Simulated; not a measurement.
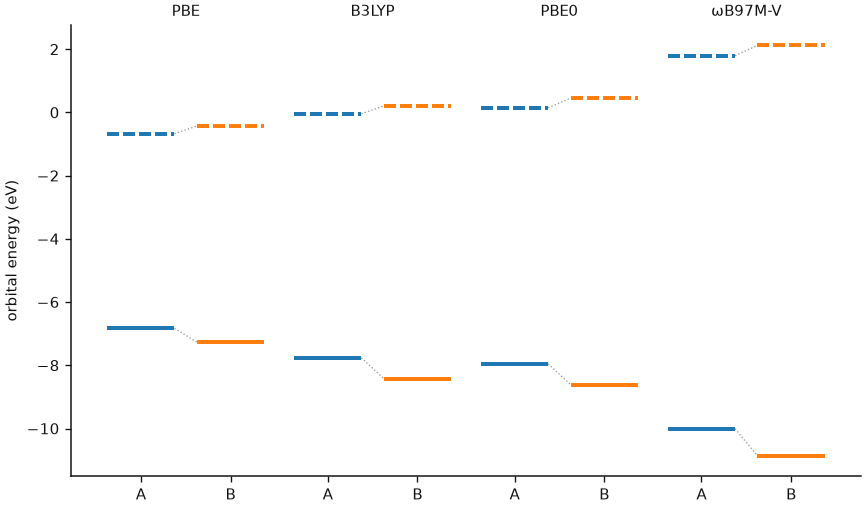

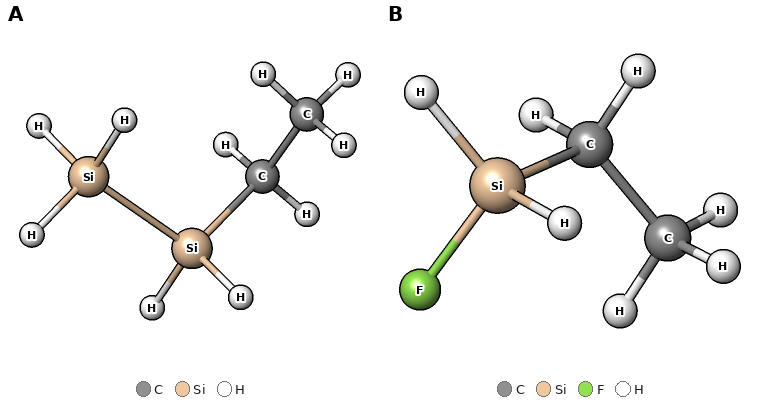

One change: A, C₂H₁₀Si₂ (SMILES CC[SiH2][SiH3]), becomes B, C₂H₇FSi (SMILES CC[SiH2]F). SiH₃ on Si is replaced by F. HOMO (solid) and LUMO (dashed) computed in def2-TZVPP at PBE0-D4/def2-TZVP geometries, both minima by their frequencies, gas phase. Empty levels above zero depend strongly on the basis.

**What does the change do to HOMO and LUMO?**

PBE: the HOMO falls by 0.44 eV, the LUMO rises by 0.25 eV, and the separation goes from 6.16 to 6.84 eV. B3LYP: the HOMO falls by 0.66 eV, the LUMO rises by 0.25 eV, and the separation goes from 7.72 to 8.63 eV. PBE0: the HOMO falls by 0.66 eV, the LUMO rises by 0.31 eV, and the separation goes from 8.10 to 9.07 eV. ωB97M-V: the HOMO falls by 0.86 eV, the LUMO rises by 0.33 eV, and the separation goes from 11.80 to 12.99 eV.

**Do the functionals agree on the effect?**

They agree on the direction for both levels; the HOMO shift lies between −0.86 and −0.44 eV and the LUMO shift between 0.25 and 0.33 eV, while the separations themselves differ by up to 6.1 eV between functionals.

Known limits of this run: one conformer of each flexible molecule.
